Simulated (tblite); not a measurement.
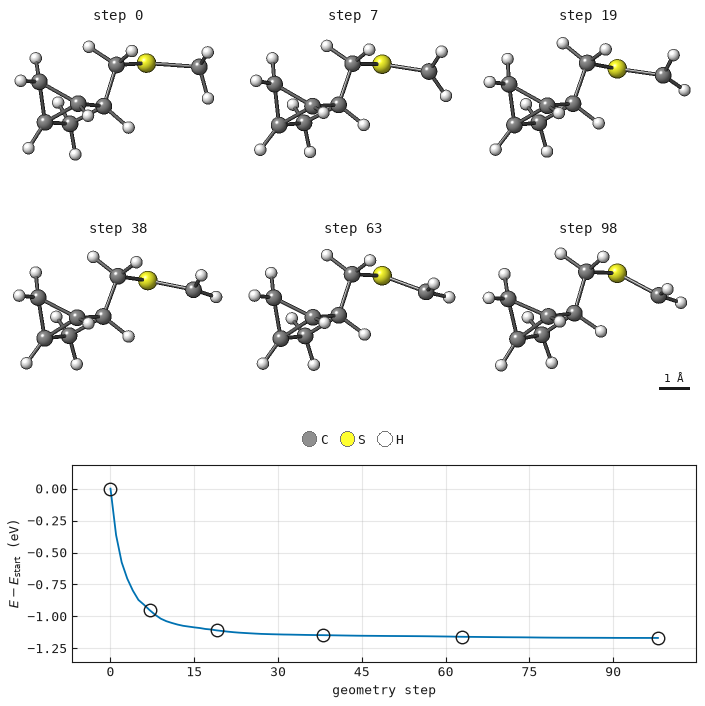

Frames of a relaxation of C$_{7}$H$_{11}$S (multiplicity 2), marked on the history of the run. Style: ball-and-stick. Shown at a tilt.

All numbers below come from tblite 0.8.0, GFN2-xTB geometry optimisation, gas phase. 

What happens along the run?

Answer. The largest move after the best rigid fit is that of an H atom, 0.92 Å. Largest moves by element: H 0.92 Å, C 0.68 Å, S 0.10 Å. Among the contacts that change: C–S 1.821 → 1.700 Å, C–H 1.127 → 1.088 Å, C–H 1.112 → 1.073 Å, C–C 1.509 → 1.546 Å. Bond angles that change, for instance: C–S–C 113.2° → 100.7°, C–C–H 111.6° → 120.0°, C–C–C 109.0° → 117.1°. Among other motions, torsion angles change about C–S by about 20°. The energy falls by 1.169 eV in 98 geometry steps. From step 0 to 7: a C atom moves most (0.32 Å), energy −0.951 eV. From step 7 to 19: an H atom moves most (0.28 Å), energy −0.159 eV. From step 19 to 38: an H atom moves most (0.29 Å), energy −0.037 eV. From step 38 to 63: an H atom moves most (0.31 Å), energy −0.013 eV. From step 63 to 98: an H atom moves most (0.21 Å), energy −0.009 eV.

Cost: the GFN2-xTB geometry optimisation behind this (19 atoms in its input) needed 0.6 s on one thread of Arm Neoverse V2, with a peak memory of 0.18 GiB. The host was shared with other jobs, which can slow a run.
